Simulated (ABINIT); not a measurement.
**Ga: band-structure run (part 1 of 4)**

- system: Ga (1 atom in the cell)
- method: Kohn-Sham DFT of a periodic cell, PBE, spin-orbit coupling, JTH PAW PBE v2.0, no spin polarisation (ABINIT 10.8.3)

The structure was built on a prototype by a generator; it need not be a known phase.

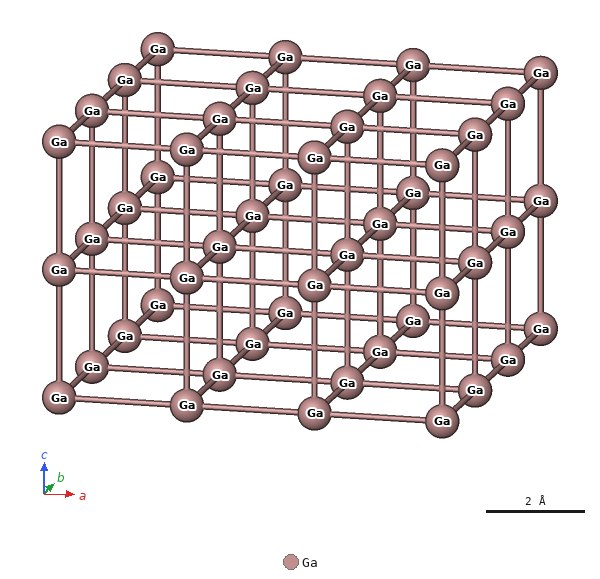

Figure 1. The structure as given in the input (ball-and-stick view of the cell of the calculation, repeated 3 × 3 × 2, seen slightly off an axis).

Key numbers

```json
{"quantity": "outcome", "value": "converged"}
{"quantity": "space group (tolerance 0.01 Å)", "value": "Pm-3m (221)"}
{"quantity": "electrons treated", "value": "13"}
{"quantity": "free energy", "value": "−2151.7301 eV"}
{"quantity": "Fermi energy of the self-consistent step", "value": "4.850 eV"}
{"quantity": "gap on the k-point mesh", "value": "none (metallic)"}
{"quantity": "pressure", "value": "0.00 GPa"}
{"quantity": "largest force (length of the vector)", "value": "under 0.001 eV/Å"}
{"quantity": "hardware", "value": "1 thread of Arm Neoverse V1, 24 GiB of memory available, shared host"}
{"quantity": "wall time", "value": "37 s"}
{"quantity": "peak memory", "value": "0.1 GiB"}
```

Input file
```
# Datasets: ground state, then fixed potential
ndtset 2

# Pseudopotentials
pp_dirpath "./"
pseudos "Ga.GGA_PBE-JTH.xml"

# Structure
acell 3*1.0
rprim
     5.1334032230     0.0000000000     0.0000000000
     0.0000000000     5.1334032230     0.0000000000
     0.0000000000     0.0000000000     5.1334032230
ntypat 1
znucl 31
natom 1
typat 1
xred
     0.0000000000     0.0000000000     0.0000000000

# Plane-wave basis
ecut 462.593566 eV
pawecutdg 34.0
pawxcdev 0

# Exchange and correlation
ixc 11

# Bands and occupations
occopt 3
tsmear 0.05 eV

# Spin
nspinor 2
nspden 1
pawspnorb 1

# SCF cycle
nstep 100

# Output
iomode 3
prtwf 0
prteig 0
prtebands 0
enunit 1
prtden1 1
prtvha1 1
prtvclmb1 1
prtpot1 1

# Dataset 1
kptopt1 4
ngkpt1 10 10 10
nshiftk1 1
shiftk1 0.0 0.0 0.0
nband1 22
tolvrs1 1.0e-9

# Dataset 2: bands along G-X-M-G-R-X
iscf2 -2
getden2 1
nband2 34
nbdbuf2 8
tolwfr2 1.0e-11
kptopt2 -5
ndivsm2 5
prteig2 1
prtvol2 -3
kptbounds2
     0.0000000000     0.0000000000     0.0000000000
     0.0000000000     0.5000000000     0.0000000000
     0.5000000000     0.5000000000     0.0000000000
     0.0000000000     0.0000000000     0.0000000000
     0.5000000000     0.5000000000     0.5000000000
     0.0000000000     0.5000000000     0.0000000000
```

Run as:
```bash
abinit run.abi > log 2>&1
```

The program's output
```
.Version 10.8.3 of ABINIT
 DATASET    1 : space group P4 3 2 (#207); Bravais cP (primitive cubic)
================================================================================
 Values of the parameters that define the memory need for DATASET  1.
     intxc =       0    ionmov =       0      iscf =      17    lmnmax =      18
     lnmax =       6     mgfft =      20  mpssoang =       3    mqgrid =    3001
     natom =       1  nloc_mem =       2    nspden =       1   nspinor =       2
    nsppol =       1      nsym =      24    n1xccc =       1    ntypat =       1
    occopt =       3   xclevel =       2
       mpw =         468          nfft =        8000          nkpt =          60
 PAW method is used; the additional fine FFT grid is defined by:
   mgfftf=        30    nfftf =     27000
================================================================================
================================================================================

 DATASET    2 : space group P4 3 2 (#207); Bravais cP (primitive cubic)
================================================================================
 Values of the parameters that define the memory need for DATASET  2.
     intxc =       0    ionmov =       0      iscf =      -2    lmnmax =      18
     lnmax =       6     mgfft =      20  mpssoang =       3    mqgrid =    3001
     natom =       1  nloc_mem =       2    nspden =       1   nspinor =       2
    nsppol =       1      nsym =      24    n1xccc =       1    ntypat =       1
    occopt =       3   xclevel =       2
       mpw =         468          nfft =        8000          nkpt =          34
 PAW method is used; the additional fine FFT grid is defined by:
   mgfftf=        30    nfftf =     27000
================================================================================
================================================================================

--------------------------------------------------------------------------------
------------- Echo of variables that govern the present computation ------------
--------------------------------------------------------------------------------
 -outvars: echo values of preprocessed input variables --------
            acell      1.0000000000E+00  1.0000000000E+00  1.0000000000E+00 Bohr
              amu      6.97230000E+01
             ecut      1.70000000E+01 Hartree
           enunit           1
           getden1          0
           getden2          1
             iscf1         17
             iscf2         -2
              ixc          11
           jdtset        1    2
           kptopt1          4
           kptopt2         -5
         kptrlatt       10    0    0      0   10    0      0    0   10
          kptrlen1     5.13340322E+01
          kptrlen2     3.00000000E+01
            natom           1
            nband1         22
            nband2         34
           nbdbuf1          0
           nbdbuf2          8
           ndtset           2
           ndivsm1          0
           ndivsm2          5
            ngfft          20      20      20
          ngfftdg          30      30      30
             nkpt1         60
             nkpt2         34
          nspinor           2
            nstep         100
             nsym          24
           ntypat           1
           occopt           3
        pawcpxocc           2
        pawecutdg      3.40000000E+01 Hartree
        pawspnorb           1
         pawxcdev           0
        prtebands           0
           prteig1          0
           prteig2          1
           prtpot1          1
           prtpot2          0
         prtvclmb1          1
         prtvclmb2          0
           prtvha1          1
           prtvha2          0
           prtvol1          0
           prtvol2         -3
            prtwf           0
            rprim      5.1334032230E+00  0.0000000000E+00  0.0000000000E+00
                       0.0000000000E+00  5.1334032230E+00  0.0000000000E+00
                       0.0000000000E+00  0.0000000000E+00  5.1334032230E+00
           shiftk1     0.00000000E+00  0.00000000E+00  0.00000000E+00
           shiftk2     5.00000000E-01  5.00000000E-01  5.00000000E-01
          spgroup         207
           tolvrs1     1.00000000E-09
           tolvrs2     0.00000000E+00
           tolwfr1     0.00000000E+00
           tolwfr2     1.00000000E-11
           tsmear      1.83746611E-03 Hartree
            typat      1
           useylm           1
            znucl       31.00000

================================================================================

 chkinp: Checking input parameters for consistency, jdtset=   1.

 chkinp: Checking input parameters for consistency, jdtset=   2.

================================================================================
== DATASET  1 ==================================================================

--- !DatasetInfo
iteration_state: {dtset: 1, }
dimensions: {natom: 1, nkpt: 60, mband: 22, nsppol: 1, nspinor: 2, nspden: 1, mpw: 468, }
cutoff_energies: {ecut:  17.0, pawecutdg:  34.0, }
electrons: {nelect:   1.30000000E+01, charge:   0.00000000E+00, occopt:   3.00000000E+00, tsmear:   1.83746611E-03, }
meta: {optdriver: 0, ionmov: 0, optcell: 0, iscf: 17, paral_kgb: 0, }
...

 Exchange-correlation functional for the present dataset will be:
  GGA: Perdew-Burke-Ernzerhof functional - ixc=11
  J.P.Perdew, K.Burke, M.Ernzerhof, PRL 77, 3865 (1996)

 Real(R)+Recip(G) space primitive vectors, cartesian coordinates (Bohr,Bohr^-1):
 R(1)=  5.1334032  0.0000000  0.0000000  G(1)=  0.1948025  0.0000000  0.0000000
 R(2)=  0.0000000  5.1334032  0.0000000  G(2)=  0.0000000  0.1948025  0.0000000
 R(3)=  0.0000000  0.0000000  5.1334032  G(3)=  0.0000000  0.0000000  0.1948025
 Unit cell volume ucvol=  1.3527456E+02 bohr^3
 Angles (23,13,12)=  9.00000000E+01  9.00000000E+01  9.00000000E+01 degrees

 Coarse grid specifications (used for wave-functions):

 getcut: wavevector=  0.0000  0.0000  0.0000  ngfft=  20  20  20
         ecut(hartree)=     17.000   => boxcut(ratio)=   2.09911

 Fine grid specifications (used for densities):

 getcut: wavevector=  0.0000  0.0000  0.0000  ngfft=  30  30  30
         ecut(hartree)=     34.000   => boxcut(ratio)=   2.22644

 getcut : COMMENT -
  Note that boxcut > 2.2 ; recall that boxcut=Gcut(box)/Gcut(sphere) = 2
  is sufficient for exact treatment of convolution.
  Such a large boxcut is a waste : you could raise ecut
  e.g. ecut=   42.134856 Hartrees makes boxcut=2

--- Pseudopotential description ------------------------------------------------
- pspini: atom type   1  psp file is ./Ga.GGA_PBE-JTH.xml
 Pseudopotential format is: paw10
 basis_size (lnmax)=  6 (lmn_size= 18), orbitals=   0   0   1   1   2   2
 Spheres core radius: rc_sph= 2.10359248
 Shapefunction is BESSEL type: shapef(r,l)=aa(1,l)*jl(q(1,l)*r)+aa(2,l)*jl(q(2,l)*r)
 Radius for shape functions =  1.80829011
 Compensation charge density is not taken into account in XC energy/potential

   3.07034568E+02                                ecore*ucvol(ha*bohr**3)
--------------------------------------------------------------------------------

================================================================================

--- !BeginCycle
iteration_state: {dtset: 1, }
solver: {iscf: 17, nstep: 100, nline: 4, wfoptalg: 10, }
tolerances: {tolvrs: 1.00E-09, }
...

     iter   Etot(hartree)      deltaE(h)  residm     nres2
 ETOT  1  -78.945602463294    -7.895E+01 9.835E-01 3.348E-01
 ETOT  2  -79.074707332628    -1.291E-01 9.816E-03 5.242E-03
 ETOT  3  -79.074613504880     9.383E-05 3.006E-03 2.306E-03
 ETOT  4  -79.074621879344    -8.374E-06 3.795E-04 2.886E-04
 ETOT  5  -79.074623454564    -1.575E-06 2.119E-04 3.728E-05
 ETOT  6  -79.074623223962     2.306E-07 1.914E-04 6.708E-07
 ETOT  7  -79.074623222719     1.243E-09 1.372E-04 1.156E-07
 ETOT  8  -79.074623223157    -4.382E-10 1.134E-04 4.879E-09
 ETOT  9  -79.074623223107     5.041E-11 6.291E-05 6.424E-11

 At SCF step    9       nres2   =  6.42E-11 < tolvrs=  1.00E-09 =>converged.

 Cartesian components of stress tensor (hartree/bohr^3)
  sigma(1 1)=  1.66521030E-07  sigma(3 2)=  0.00000000E+00
  sigma(2 2)=  1.66521030E-07  sigma(3 1)=  0.00000000E+00
  sigma(3 3)=  1.66521030E-07  sigma(2 1)=  0.00000000E+00

--- !ResultsGS
iteration_state: {dtset: 1, }
comment   : Summary of ground state results
lattice_vectors:
- [  5.1334032,   0.0000000,   0.0000000, ]
- [  0.0000000,   5.1334032,   0.0000000, ]
- [  0.0000000,   0.0000000,   5.1334032, ]
lattice_lengths: [   5.13340,    5.13340,    5.13340, ]
lattice_angles: [ 90.000,  90.000,  90.000, ] # degrees, (23, 13, 12)
lattice_volume:   1.3527456E+02
convergence: {deltae:  5.041E-11, res2:  6.424E-11, residm:  6.291E-05, diffor: null, }
etotal    :  -7.90746232E+01
entropy   :   0.00000000E+00
fermie    :   1.78244581E-01
cartesian_stress_tensor: # hartree/bohr^3
- [  1.66521030E-07,   0.00000000E+00,   0.00000000E+00, ]
- [  0.00000000E+00,   1.66521030E-07,   0.00000000E+00, ]
- [  0.00000000E+00,   0.00000000E+00,   1.66521030E-07, ]
pressure_GPa:  -4.8992E-03
xred      :
- [  0.0000E+00,   0.0000E+00,   0.0000E+00, Ga]
cartesian_forces: # hartree/bohr
- [ -0.00000000E+00,  -0.00000000E+00,  -0.00000000E+00, ]
force_length_stats: {min:   0.00000000E+00, max:   0.00000000E+00, mean:   0.00000000E+00, }
...

 Integrated electronic density in atomic spheres:
 ------------------------------------------------
 Atom  Sphere_radius  Integrated_density
    1        2.10359         11.01218570

================================================================================

 ----iterations are completed or convergence reached----

 Mean square residual over all n,k,spin=   30.999E-08; max=  62.914E-06
 reduced coordinates (array xred) for    1 atoms
       0.000000000000      0.000000000000      0.000000000000
 rms dE/dt=  0.0000E+00; max dE/dt=  0.0000E+00; dE/dt below (all hartree)
    1       0.000000000000      0.000000000000      0.000000000000

 cartesian coordinates (angstrom) at end:
    1      0.00000000000000     0.00000000000000     0.00000000000000

 cartesian forces (hartree/bohr) at end:
    1     -0.00000000000000    -0.00000000000000    -0.00000000000000
 frms,max,avg= 0.0000000E+00 0.0000000E+00   0.000E+00  0.000E+00  0.000E+00 h/b

 cartesian forces (eV/Angstrom) at end:
    1     -0.00000000000000    -0.00000000000000    -0.00000000000000
 frms,max,avg= 0.0000000E+00 0.0000000E+00   0.000E+00  0.000E+00  0.000E+00 e/A
 length scales=  1.000000000000  1.000000000000  1.000000000000 bohr
              =  0.529177210544  0.529177210544  0.529177210544 angstroms
 Fermi (or HOMO) energy (eV) =   4.85028   Average Vxc (eV)=  -9.61360
 Eigenvalues (   eV  ) for nkpt=  60  k points:
 kpt#   1, nband= 22, wtk=  0.00100, kpt=  0.0000  0.0000  0.0000 (reduced coord)
 -10.35345  -10.35345  -10.35345  -10.35345   -9.74170   -9.74170   -9.74170   -9.74170
  -9.55698   -9.55698   -5.72159   -5.72159   13.59824   13.59824   13.89177   13.89177
  13.89177   13.89177   16.65341   16.65341   16.65341   16.65341
 prteigrs : prtvol=0 or 1, do not print more k-points.

--- !EnergyTerms
iteration_state     : {dtset: 1, }
comment             : Components of total free energy in Hartree
kinetic             :  4.87589357918001E+00
hartree             :  2.26634720943171E+01
xc                  : -1.60119856754007E+00
Ewald energy        : -4.67042284817835E+01
psp_core            :  2.26971400603724E+00
local_psp           : -6.04692810349144E+01
PAW spherical_terms : -1.08786747278161E-01
internal            : -7.90744151519818E+01
'-kT*entropy'       : -2.09036425843252E-04
total_energy        : -7.90746241884077E+01
total_energy_eV     : -2.15173014104655E+03
...

--- !EnergyTermsDC
iteration_state     : {dtset: 1, }
comment             : '"Double-counting" decomposition of free energy'
band_energy         : -3.58431810789519E+00
Ewald energy        : -4.67042284817835E+01
psp_core            :  2.26971400603724E+00
xc_dc               : -2.22396864570127E+01
PAW spherical_terms : -8.81589514602681E+00
internal            : -7.90744141866810E+01
'-kT*entropy'       : -2.09036425843252E-04
total_energy_dc     : -7.90746232231069E+01
total_energy_dc_eV  : -2.15173011477938E+03
...

--- !EnergyTermsWithPAWCore
iteration_state     : {dtset: 1, }
comment             : 'Components of total free energy, including PAW core contributions'
Total energy        : -1.94404097089412E+03
Total energy DC     : -1.94404096992882E+03
Total energy (eV)   : -5.29000497370119E+04
Total energy DC (eV): -5.29000497107447E+04
...

 Cartesian components of stress tensor (hartree/bohr^3)
  sigma(1 1)=  1.66521030E-07  sigma(3 2)=  0.00000000E+00
  sigma(2 2)=  1.66521030E-07  sigma(3 1)=  0.00000000E+00
  sigma(3 3)=  1.66521030E-07  sigma(2 1)=  0.00000000E+00

-Cartesian components of stress tensor (GPa)         [Pressure= -4.8992E-03 GPa]
- sigma(1 1)=  4.89921783E-03  sigma(3 2)=  0.00000000E+00
- sigma(2 2)=  4.89921783E-03  sigma(3 1)=  0.00000000E+00
- sigma(3 3)=  4.89921783E-03  sigma(2 1)=  0.00000000E+00

================================================================================
== DATASET  2 ==================================================================

--- !DatasetInfo
iteration_state: {dtset: 2, }
dimensions: {natom: 1, nkpt: 34, mband: 34, nsppol: 1, nspinor: 2, nspden: 1, mpw: 468, }
cutoff_energies: {ecut:  17.0, pawecutdg:  34.0, }
electrons: {nelect:   1.30000000E+01, charge:   0.00000000E+00, occopt:   3.00000000E+00, tsmear:   1.83746611E-03, }
meta: {optdriver: 0, ionmov: 0, optcell: 0, iscf: -2, paral_kgb: 0, }
...

 mkfilename : getden/=0, take file _DEN from output of DATASET   1.

 Exchange-correlation functional for the present dataset will be:
  GGA: Perdew-Burke-Ernzerhof functional - ixc=11
  J.P.Perdew, K.Burke, M.Ernzerhof, PRL 77, 3865 (1996)
```
